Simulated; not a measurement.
# Pulling apart: O, between In atomic chains, part 2 of 4

Aim: conductance and force as the electrodes are drawn apart.

DFT PBE, plane waves, PAW; relaxation of a junction, electrodes held but for their tips (the session's first sound run).

So far: The starting structure; Relaxing the junction, displacement 0 Å.

## (2) Relaxing the junction, displacement 0 Å (continued)

Site moment by atom:

```tsv
atom	site moment (μB)
In1	-0.068
In2	-0.076
In3	-0.019
In4	0.088
In5	0.119
In6	0.005
O7	0.007
In8	0.005
In9	0.119
In10	0.088
In11	-0.019
In12	-0.076
In13	-0.068
```

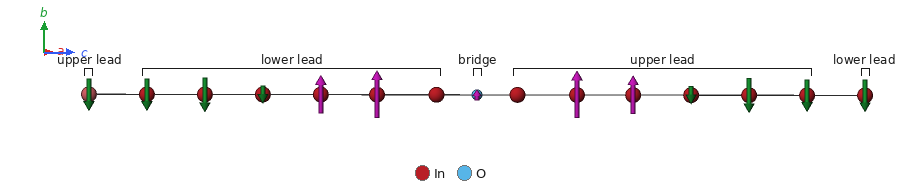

Site moment as arrows, the longest 0.119 μB. Up and down stand for the sign. Arrows give size and sign along the axis of quantisation, drawn up and down the page. Each arrow also spans its atom, so small moments look longer than they are. The two directions have two colours. Some periodic images of atoms are drawn too.

The largest force component on a free atom ends at 0.004 eV/Å, under the limit of 0.07. The apex atoms end 3.98 Å apart, and their nearest bridge atoms lie at 1.99 Å (In–O) and 1.99 Å (In–O).

## (3) Transmission between the leads, displacement 0 Å

This step: DFT PBE, plane waves, PAW; transmission of a junction between electrodes.

The cell is now read as a scatterer between two semi-infinite leads, named by two sites one period apart. The scattering states in its self-consistent potential are matched to the leads' states at each energy. One point across is taken, as for a wire in vacuum.

File input.yaml:

```yaml
crystal:
  lattice:
    - [7.0, 0.0, 0.0]
    - [0.0, 7.0, 0.0]
    - [0.0, 0.0, 35.302]
  atoms:
    - { symbol: In, position: [0.5, 0.5, 1.0e-10] }
    - { symbol: In, position: [0.5, 0.5, 0.0807319701] }
    - { symbol: In, position: [0.5, 0.5, 0.1614639401] }
    - { symbol: In, position: [0.5, 0.5, 0.2421959096] }
    - { symbol: In, position: [0.5, 0.5, 0.3203755931], spin: 0.36 }
    - { symbol: In, position: [0.5, 0.5, 0.4032510782] }
    - { symbol: O, position: [0.5, 0.5, 0.4596340151] }
    - { symbol: In, position: [0.5, 0.5, 0.516016952] }
    - { symbol: In, position: [0.5, 0.5, 0.598892437], spin: 0.36 }
    - { symbol: In, position: [0.5, 0.5, 0.6770721206] }
    - { symbol: In, position: [0.5, 0.5, 0.7578040901] }
    - { symbol: In, position: [0.5, 0.5, 0.8385360601] }
    - { symbol: In, position: [0.5, 0.5, 0.9192680301] }
magnetization:
  spin_polarized: true
kpoints:
  mp_grid: { grid: [1, 1, 3] }
scf:
  occupations: { method: fermi_dirac, width: 0.05 }
hamiltonian:
  xc: pbe
output:
  transmission:
    leads: [[12, 0]]
    e_range: [-0.5, 0.5]
    de: 0.05
    kmesh: [1, 1]
    reduced_basis: true
  write_potential: true
  write_density: true
  volumetric_format: npy
basis:
  ecutwfc: "340 eV"
```

On the command line:

```
$ dft run input.yaml --threads 4 --pin off --max-ram 16384MiB --backend cpu --events-out ev --progress --plain --runs-dir out
```

Numbers of over 12 decimals in the logs are rounded to 6 here.

The log of the run:

```text
[...]
Crystal: 13 atoms, lattice volume = 1729.798 Å³
Basis set: ecut = 340 eV, 24671 PW (Γ)
Bands: 98, of which v1, the nominal top of the filled ones, is band 81 counted from 1 (80 counted from 0)
Symmetry: 16 space group operations
[...]
k-points: 2 of 3
[...]
Starting moments: Σ|m| = 0.72 μB on 2 of 13 sites
[...]
SCF iter   1: F=—  HF=-67730.198206 eV  |F-HF|=—  |Δ(HF+E_count)|=         —  Δρ=1.28e-2 (↑1.28e-2 ↓1.25e-2)  dr2=1.62e1  dr2_m=1.44e-1  M=0.247 μB ∫|m|=0.311 μB  β_m=0.30  ethr=3.10e-3  ⟨swp⟩=5.0  Hψ=1282  notcnv=0
[...]
spin=Collinear: Resta preconditioning applied to the charge; magnetization (m = ρ↑ − ρ↓) channel mixes plain (no charge-response kernel on spin).
SCF iter   2: F=—  HF=-67726.811136 eV  |F-HF|=—  |Δ(HF+E_count)|=    3.39e0  Δρ=5.22e-3 (↑5.00e-3 ↓5.22e-3)  dr2=2.61e1  dr2_m=6.93e-2  M=0.436 μB ∫|m|=0.530 μB  β_m=0.30  ethr=3.10e-3  ⟨swp⟩=3.5  Hψ=926  notcnv=0  defer=12
[...]
SCF iter  27: F=-67726.102872 eV  HF=-67726.102872 eV  |F-HF|=2.33e-9  |Δ(HF+E_count)|=   1.78e-9  Δρ=1.79e-7 (↑1.51e-7 ↓1.79e-7)  dr2=4.20e-9  dr2_m=1.90e-10  M=0.257 μB ∫|m|=6.022 μB  ethr=6.97e-12  ⟨swp⟩=2.5  Hψ=740  notcnv=0
SCF 1 converged in 27 iterations: F = -67726.102872 eV  dr2 = 4.20e-9
[...]
transmission: 80 of 480 steps passed
transmission: 120 of 480 steps passed
[...]
transmission: 480 of 480 steps passed
WARN: The output density's exchange-correlation potential varies sharply where the density is thin. Do not read a vacuum level from v_tot or v_xc, or from such a field of the output density. On a cell that repeats whose density bears no net charge and no dipole along the vacuum's axis use v_es (v_loc + v_h of the components); under efield.dipole_correction with no amplitude use v_es + v_field, which holds any externa [...]
SCF converged after 27 iterations
Magnetization: 0.2566 μB (81.1283 up, 80.8717 down)
Absolute magnetization: 6.0942 μB (∫|ρ↑−ρ↓|, with the PAW one-centre terms)
[...]
Per-site moments (μB) at R_I (Å): [(-0.137090, 1.175625), (-0.138576, 1.175625), (-0.035074, 1.175625), (0.116332, 1.138458), (0.146862, 1.138458), (0.00690609, 0.821053), (0.010111, 0.821053), (0.00690609, 0.821053), (0.146862, 1.138458), (0.116332, 1.138458), (-0.035074, 1.175625), (-0.138576, 1.175625), (-0.137090, 1.175625)]
Free energy (F): -67726.102872 eV
[...]
Internal energy: -67726.023824 eV  (E = F + TS)
E sigma→0 (E₀):  -67726.063348 eV
Entropy (-TS):   -0.079047 eV (-6.081 meV/atom)
Fermi energy:    -0.682521 eV
[...]
--- Band table (eV) ---
  k-point 0 ↑: bands = [... 77 lower, -0.9590, -0.9590, -0.9235, -0.9235, -0.5456, -0.5456, -0.3566, -0.3566, ... 13 higher]
  k-point 1 ↑: bands = [... 77 lower, -0.9629, -0.9629, -0.9176, -0.9176, -0.5618, -0.5618, -0.3825, -0.3149, ... 13 higher]
  k-point 0 ↓: bands = [... 77 lower, -1.1173, -1.1173, -0.7988, -0.7988, -0.4885, -0.4885, -0.3197, -0.3197, ... 13 higher]
  k-point 1 ↓: bands = [... 77 lower, -1.1174, -1.0930, -0.7968, -0.7968, -0.5081, -0.5081, -0.3518, -0.2653, ... 13 higher]
--- Transmission ---
  basis      : 349 plane waves across, 40 finite elements along
  points     : 1, standing for a mesh of 1 x 1
  energies   : 21 from -0.500000 to 0.500000 eV about the Fermi level, 0.050000 eV apart; the leads are filled to 0.000000 eV, and channels, transmission and decay are at 0.000000 eV
  crystal 0  : In1, at the sites [12, 0], period 2.8500 Å, over 22.80 Å; its Hamiltonian steps by up to 119.5 meV: too much for a lead, lay more layers or, if its atoms are ordered, name the step of that order
    offset         : up to 0.0000 Å between an atom of the period and one for which it stands
    channels       : 3.000000e0 up, 3.000000e0 down
    conductance    : none, the energies end too early or step too widely for 300 K: set another output.transmission.e_range or a lower de, or, where they end at an eighth of basis.ecutwfc, a higher one
  junction   : crystal 0 to crystal 0, -1.42 to 31.03 Å
    transmission   : 5.403628e-1 up, 4.932316e-1 down
    error estimate : 5.183517e-5 up, 3.979556e-5 down from the reduction of the transverse basis, at the most 4.288933e-4 at 0.500000 eV
[...]
```

Wall time 31 s (4 threads of Arm Neoverse V2, shared host); peak memory 2.5 GiB; 1.9 min of CPU time.

In the SCF lines HF is the Harris–Foulkes energy and dr2 the Hartree energy of the density residual, in eV; the loop may stop once dr2 is under the threshold and the program's other checks hold. Hψ counts applications of the Hamiltonian.

This step gave:

```
energy at zero smearing                                       : -67726.0633 eV
total moment                                                  : 0.2566 μB
absolute moment                                               : 6.094 μB
transmission at the energy nearest the Fermi level, spin up   : 0.5404
transmission at the energy nearest the Fermi level, spin down : 0.4932
channels at the energy nearest the Fermi level, spin up       : 3
channels at the energy nearest the Fermi level, spin down     : 3
step of the lead's Hamiltonian                                : 119.5 meV
```

The transmission by energy, zero at the Fermi level:

```tsv
energy (eV)	spin up	spin down
-0.500	0.523	0.452
-0.450	0.528	0.457
-0.400	0.533	0.462
-0.350	0.536	0.466
-0.300	0.538	0.471
-0.250	0.539	0.475
-0.200	0.540	0.478
-0.150	0.540	0.482
-0.100	0.539	0.486
-0.050	0.538	0.489
0.000	0.540	0.493
0.050	0.549	0.499
0.100	0.561	0.508
0.150	0.583	0.526
0.200	0.621	0.564
0.250	0.682	0.640
0.300	0.763	0.780
0.350	0.844	0.985
0.400	0.894	1.20
0.450	0.900	1.33
0.500	0.872	1.35
```

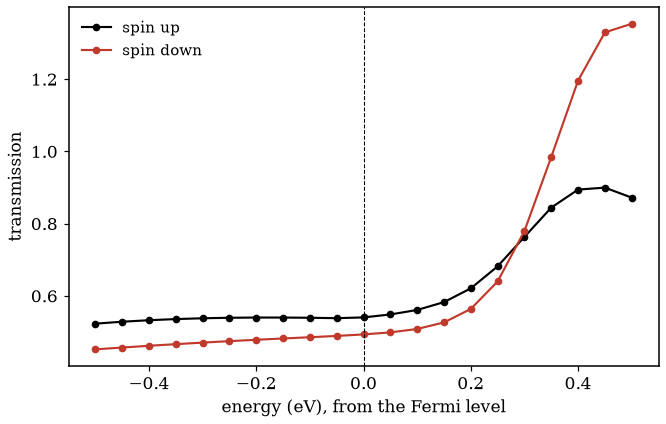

Transmission against energy.

Open channels of the lead against energy, zero at the Fermi level:

```tsv
energy (eV)	spin up	spin down
-0.500	1	3
-0.450	1	3
-0.400	1	3
-0.350	1	3
-0.300	1	3
-0.250	1	3
-0.200	1	3
-0.150	1	3
-0.100	1	3
-0.050	1	3
0.000	3	3
0.050	3	3
0.100	3	3
0.150	3	3
0.200	3	3
0.250	3	3
0.300	3	3
0.350	3	3
0.400	3	3
0.450	3	3
0.500	3	3
```

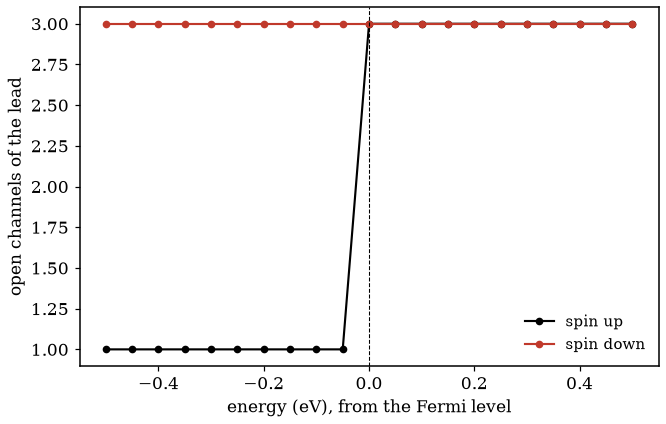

Open channels of the lead, plotted against energy.

The transmission at the computed energy nearest the Fermi level is 0.540 and 0.493 for spin up and down, with 3 spin-up and 3 spin-down channels open in the lead. The lead's Hamiltonian steps by 119.5 meV, which the program calls too much for a lead.

## (4) Relaxation of the scattering region, displacement 0.3 Å

This step: DFT PBE, plane waves, PAW; relaxation of a junction, electrodes held but for their tips.

The electrodes are moved to a displacement of 0.3 Å, starting from the last relaxed geometry, with the added length put in thirds behind each tip atom and into one gap between the tips; the free atoms then relax.

The cell differs from the one that the last finished run ended in (c 35.302 → 35.602 Å).

File input.yaml:

```yaml
crystal:
  lattice:
    - [7.0, 0.0, 0.0]
    - [0.0, 7.0, 0.0]
    - [0.0, 0.0, 35.602]
  atoms:
    - { symbol: In, position: [0.5, 0.5, 0.0], spin: -0.2 }
    - { symbol: In, position: [0.5, 0.5, 0.080051683], spin: -0.23 }
    - { symbol: In, position: [0.5, 0.5, 0.160103365], spin: -0.06 }
    - { symbol: In, position: [0.5, 0.5, 0.240155047], spin: 0.26 }
    - { symbol: In, position: [0.5, 0.5, 0.31767595], spin: 0.36 }
    - { symbol: In, position: [0.5, 0.5, 0.402661917] }
    - { symbol: O, position: [0.5, 0.5, 0.458569743] }
    - { symbol: In, position: [0.5, 0.5, 0.517286401] }
    - { symbol: In, position: [0.5, 0.5, 0.602272367], spin: 0.36 }
    - { symbol: In, position: [0.5, 0.5, 0.67979327], spin: 0.26 }
    - { symbol: In, position: [0.5, 0.5, 0.759844952], spin: -0.06 }
    - { symbol: In, position: [0.5, 0.5, 0.839896635], spin: -0.23 }
    - { symbol: In, position: [0.5, 0.5, 0.919948317], spin: -0.2 }
magnetization:
  spin_polarized: true
kpoints:
  mp_grid: { grid: [1, 1, 1] }
scf:
  occupations: { method: fermi_dirac, width: 0.1 }
hamiltonian:
  xc: pbe
relax:
  constraints: [{ sites: [0, 1, 2, 3, 9, 10, 11, 12] }]
  f_tol: 0.07
  max_steps: 30
basis:
  ecutwfc: "340 eV"
```

The log of the run:

```text
[...]
Crystal: 13 atoms, lattice volume = 1744.498 Å³
Basis set: ecut = 340 eV, 24871 PW (Γ), exchange–correlation on 90×90×432 points (8 copies of the dense FFT grid, shifted against one another)
Bands: 99, of which v1, the nominal top of the filled ones, is band 81 counted from 1 (80 counted from 0)
Symmetry: 8 space group operations
[...]
- { symbol: In, position: [0.5, 0.5, 0.318952] }
    - { symbol: In, position: [0.5, 0.5, 0.403627] }
    - { symbol: O, position: [0.5, 0.5, 0.459808] }
    - { symbol: In, position: [0.5, 0.5, 0.515964] }
    - { symbol: In, position: [0.5, 0.5, 0.600991] }
    - { symbol: In, position: [0.5, 0.5, 0.67979327] }
    - { symbol: In, position: [0.5, 0.5, 0.759844952] }
    - { symbol: In, position: [0.5, 0.5, 0.839896635] }
    - { symbol: In, position: [0.5, 0.5, 0.919948317] }
[key lines of the parts left out:]
SCF converged after 6 iterations
Magnetization: 1.0458 μB (81.5229 up, 80.4771 down)
Free energy (F): -67726.621356 eV
Fermi energy:    -0.688320 eV
```

It took 24 s on 4 threads; peak memory 1.3 GiB.

Relaxation path:

```tsv
step	energy less that of the first step (eV)	largest force component (eV/Å)
1	0.0000	0.9938
2	-0.0508	0.3995
3	-0.0547	0.0370
4	-0.0547	0.0370
```

The run keeps the 8 symmetry operations that it works with, so distortions that break them were not tested.

The atoms that moved most (Å):

```tsv
atom	dx	dy	dz	length
In8	0.000	0.000	-0.047	0.047
In9	0.000	0.000	-0.046	0.046
In5	0.000	0.000	0.045	0.045
O7	0.000	0.000	0.044	0.044
In6	0.000	0.000	0.034	0.034
```

By hand: the energy changes by -0.1311 eV over 0.30 Å, a mean force of -0.437 eV/Å × 1.602 = -0.70 nN, on the relaxations' thin mesh.

The largest force component on a free atom ends at 0.037 eV/Å, under the limit of 0.07. The apex atoms end 4.00 Å apart, and their nearest bridge atoms lie at 2.00 Å (In–O) and 2.00 Å (In–O).

## (5) Transmission, displacement 0.3 Å

This step: DFT PBE, plane waves, PAW; transmission of a junction between electrodes.

The transmission is computed for this geometry in the same way.

File input.yaml:

```yaml
crystal:
  lattice:
    - [7.0, 0.0, 0.0]
    - [0.0, 7.0, 0.0]
    - [0.0, 0.0, 35.602]
  atoms:
    - { symbol: In, position: [0.5, 0.5, 0.0], spin: -0.2 }
    - { symbol: In, position: [0.5, 0.5, 0.080051683], spin: -0.23 }
    - { symbol: In, position: [0.5, 0.5, 0.160103365], spin: -0.06 }
    - { symbol: In, position: [0.5, 0.5, 0.240155047], spin: 0.26 }
    - { symbol: In, position: [0.5, 0.5, 0.3189524566], spin: 0.36 }
    - { symbol: In, position: [0.5, 0.5, 0.4036265807] }
    - { symbol: O, position: [0.5, 0.5, 0.4598079805] }
    - { symbol: In, position: [0.5, 0.5, 0.5159644297] }
    - { symbol: In, position: [0.5, 0.5, 0.6009914266], spin: 0.36 }
    - { symbol: In, position: [0.5, 0.5, 0.67979327], spin: 0.26 }
    - { symbol: In, position: [0.5, 0.5, 0.759844952], spin: -0.06 }
    - { symbol: In, position: [0.5, 0.5, 0.839896635], spin: -0.23 }
    - { symbol: In, position: [0.5, 0.5, 0.919948317], spin: -0.2 }
magnetization:
  spin_polarized: true
kpoints:
  mp_grid: { grid: [1, 1, 3] }
scf:
  occupations: { method: fermi_dirac, width: 0.05 }
hamiltonian:
  xc: pbe
output:
  transmission:
    leads: [[12, 0]]
    e_range: [-0.5, 0.5]
    de: 0.05
    kmesh: [1, 1]
    reduced_basis: true
  write_potential: true
  write_density: true
  volumetric_format: npy
basis:
  ecutwfc: "340 eV"
```

The log of the run:

```text
[...]
Crystal: 13 atoms, lattice volume = 1744.498 Å³
Basis set: ecut = 340 eV, 24871 PW (Γ)
Bands: 99, of which v1, the nominal top of the filled ones, is band 81 counted from 1 (80 counted from 0)
Symmetry: 8 space group operations
[...]
k-points: 2 of 3 (time reversal used)
[...]
Starting moments: Σ|m| = 2.22 μB on 10 of 13 sites
[...]
SCF iter   1: F=—  HF=-67730.427123 eV  |F-HF|=—  |Δ(HF+E_count)|=         —  Δρ=1.32e-2 (↑1.32e-2 ↓1.30e-2)  dr2=1.79e1  dr2_m=3.23e-1  M=0.189 μB ∫|m|=0.750 μB  β_m=0.30  ethr=3.10e-3  ⟨swp⟩=5.0  Hψ=1297  notcnv=0
[...]
SCF iter  28: F=-67726.255576 eV  HF=-67726.255576 eV  |F-HF|=2.85e-9  |Δ(HF+E_count)|=   2.47e-8  Δρ=2.48e-7 (↑2.48e-7 ↓2.36e-7)  dr2=4.27e-9  dr2_m=2.55e-10  M=0.294 μB ∫|m|=5.890 μB  ethr=6.55e-12  ⟨swp⟩=3.0  Hψ=793  notcnv=0
SCF 1 converged in 28 iterations: F = -67726.255576 eV  dr2 = 4.27e-9
[...]
transmission: 82 of 492 steps passed
transmission: 123 of 492 steps passed
[...]
transmission: 492 of 492 steps passed
[...]
SCF converged after 28 iterations
Magnetization: 0.2944 μB (81.1472 up, 80.8528 down)
Absolute magnetization: 5.9603 μB (∫|ρ↑−ρ↓|, with the PAW one-centre terms)
[...]
Per-site moments (μB) at R_I (Å): [(-0.137428, 1.175625), (-0.136903, 1.175625), (-0.026890, 1.175625), (0.126971, 1.157205), (0.148842, 1.157205), (0.00571887, 0.825070), (0.00748382, 0.824704), (0.0055062, 0.824704), (0.147918, 1.157270), (0.128247, 1.157270), (-0.024766, 1.175625), (-0.136356, 1.175625), (-0.137640, 1.175625)]
Free energy (F): -67726.255576 eV
[...]
Internal energy: -67726.170086 eV  (E = F + TS)
E sigma→0 (E₀):  -67726.212831 eV
Entropy (-TS):   -0.085489 eV (-6.576 meV/atom)
Fermi energy:    -0.680303 eV
[...]
--- Band table (eV) ---
  k-point 0 ↑: bands = [... 77 lower, -0.9431, -0.9431, -0.9169, -0.9169, -0.5482, -0.5482, -0.3617, -0.3617, ... 14 higher]
  k-point 1 ↑: bands = [... 77 lower, -0.9482, -0.9482, -0.9099, -0.9099, -0.5640, -0.5640, -0.4757, -0.3211, ... 14 higher]
  k-point 0 ↓: bands = [... 77 lower, -1.1182, -1.1182, -0.7917, -0.7917, -0.4795, -0.4795, -0.3117, -0.3117, ... 14 higher]
  k-point 1 ↓: bands = [... 77 lower, -1.1183, -1.1183, -0.7901, -0.7901, -0.4975, -0.4975, -0.4402, -0.2598, ... 14 higher]
--- Transmission ---
  basis      : 349 plane waves across, 41 finite elements along
  points     : 1, standing for a mesh of 1 x 1
[...]
channels       : 3.000000e0 up, 3.000000e0 down
[...]
junction   : crystal 0 to crystal 0, -1.43 to 31.33 Å
    transmission   : 4.384314e-1 up, 4.010068e-1 down
[...]
```

Elapsed: 52 s, on 4 threads; peak memory 2.3 GiB; 2.5 min of CPU time.

This step gave:

- energy at zero smearing: -67726.2128 eV
- total moment: 0.2944 μB
- absolute moment: 5.960 μB
- transmission at the energy nearest the Fermi level, spin up: 0.4384
- transmission at the energy nearest the Fermi level, spin down: 0.4010
- step of the lead's Hamiltonian: 120.8 meV

Transmission against energy, zero at the Fermi level:

```tsv
energy (eV)	spin up	spin down
-0.500	0.460	0.389
-0.450	0.460	0.391
-0.400	0.459	0.392
-0.350	0.457	0.394
-0.300	0.454	0.395
-0.250	0.451	0.396
-0.200	0.448	0.397
-0.150	0.445	0.398
-0.100	0.441	0.398
-0.050	0.438	0.399
0.000	0.438	0.401
0.050	0.445	0.404
0.100	0.456	0.409
0.150	0.478	0.422
0.200	0.517	0.450
0.250	0.580	0.513
0.300	0.663	0.638
0.350	0.741	0.836
0.400	0.783	1.06
0.450	0.781	1.21
0.500	0.750	1.24
```

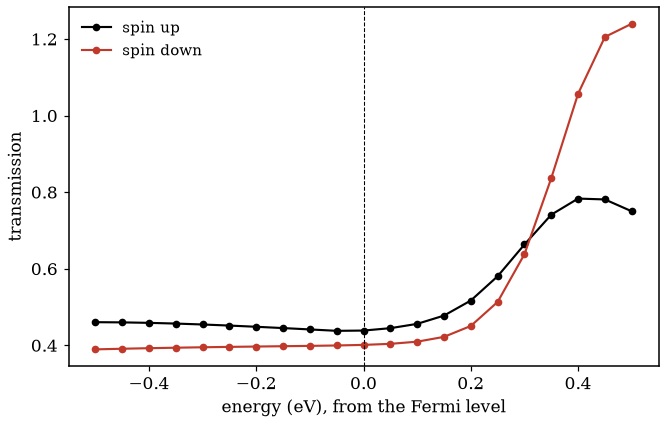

Transmission, plotted against energy.

The transmission at the computed energy nearest the Fermi level is 0.438 and 0.401 for spin up and down, with 3 spin-up and 3 spin-down channels open in the lead. The lead's Hamiltonian steps by 120.8 meV, which the program calls too much for a lead.

## (6) Relaxing the junction, displacement 0.6 Å

This step: DFT PBE, plane waves, PAW; relaxation of a junction, electrodes held but for their tips.

The electrodes are moved to a displacement of 0.6 Å, starting from the last relaxed geometry, with the added length put in thirds behind each tip atom and into one gap between the tips; the free atoms then relax.

The cell differs from the one that the last finished run ended in (c 35.602 → 35.902 Å).

File input.yaml:

```yaml
crystal:
  lattice:
    - [7.0, 0.0, 0.0]
    - [0.0, 7.0, 0.0]
    - [0.0, 0.0, 35.902]
  atoms:
    - { symbol: In, position: [0.5, 0.5, 0.0], spin: -0.2 }
    - { symbol: In, position: [0.5, 0.5, 0.079382765], spin: -0.21 }
    - { symbol: In, position: [0.5, 0.5, 0.158765528] }
    - { symbol: In, position: [0.5, 0.5, 0.238148292], spin: 0.28 }
    - { symbol: In, position: [0.5, 0.5, 0.316287264], spin: 0.36 }
    - { symbol: In, position: [0.5, 0.5, 0.403039205] }
    - { symbol: O, position: [0.5, 0.5, 0.458751148] }
    - { symbol: In, position: [0.5, 0.5, 0.51722371] }
    - { symbol: In, position: [0.5, 0.5, 0.604325574], spin: 0.36 }
    - { symbol: In, position: [0.5, 0.5, 0.682468943], spin: 0.29 }
    - { symbol: In, position: [0.5, 0.5, 0.761851707] }
    - { symbol: In, position: [0.5, 0.5, 0.841234472], spin: -0.21 }
    - { symbol: In, position: [0.5, 0.5, 0.920617235], spin: -0.2 }
magnetization:
  spin_polarized: true
kpoints:
  mp_grid: { grid: [1, 1, 1] }
scf:
  occupations: { method: fermi_dirac, width: 0.1 }
hamiltonian:
  xc: pbe
relax:
  constraints: [{ sites: [0, 1, 2, 3, 9, 10, 11, 12] }]
  f_tol: 0.07
  max_steps: 30
basis:
  ecutwfc: "340 eV"
```

The log of the run:

```text
[...]
Crystal: 13 atoms, lattice volume = 1759.198 Å³
Basis set: ecut = 340 eV, 25095 PW (Γ), exchange–correlation on 90×90×432 points (8 copies of the dense FFT grid, shifted against one another)
Bands: 99, of which v1, the nominal top of the filled ones, is band 81 counted from 1 (80 counted from 0)
Symmetry: 8 space group operations
[...]
- { symbol: In, position: [0.5, 0.5, 0.317217] }
    - { symbol: In, position: [0.5, 0.5, 0.404273] }
    - { symbol: O, position: [0.5, 0.5, 0.460263] }
    - { symbol: In, position: [0.5, 0.5, 0.516269] }
    - { symbol: In, position: [0.5, 0.5, 0.603391] }
    - { symbol: In, position: [0.5, 0.5, 0.682469] }
    - { symbol: In, position: [0.5, 0.5, 0.761851707] }
    - { symbol: In, position: [0.5, 0.5, 0.841234472] }
    - { symbol: In, position: [0.5, 0.5, 0.920617235] }
[key lines of the parts left out:]
SCF converged after 5 iterations
Magnetization: 1.1107 μB (81.5554 up, 80.4446 down)
Free energy (F): -67726.714525 eV
Fermi energy:    -0.686748 eV
```

The job ended after 24 s (4 threads; peak memory 1.3 GiB; 83 s of CPU time).

The steps of the relaxation:

```tsv
step	energy less that of the first step (eV)	largest force component (eV/Å)
1	0.0000	0.9745
2	-0.0472	0.3817
3	-0.0509	0.0217
4	-0.0509	0.0219
```

Forces are held to the 8 operations that the run works with; a distortion that breaks them can't arise in this run.

The atoms that moved most (Å):

```tsv
atom	dx	dy	dz	length
O7	0.000	0.000	0.054	0.054
In6	0.000	0.000	0.044	0.044
In8	0.000	0.000	-0.034	0.034
In9	0.000	0.000	-0.034	0.034
In5	0.000	0.000	0.033	0.033
```

The largest force component on a free atom ends at 0.022 eV/Å, under the limit of 0.07. The apex atoms end 4.02 Å apart, and their nearest bridge atoms lie at 2.01 Å (In–O) and 2.01 Å (In–O).

(Continued in part 3 of 4.)

[Logs are printed without paths, hosts, clocks, repeated set-up lines and the standing remarks that a program may print on its own settings, such as how far it seeks lower states.]

[Hosts, paths, dates, database ids (printed as entryN), source tags and the programs' standing remarks are cut or masked in the printed files.]
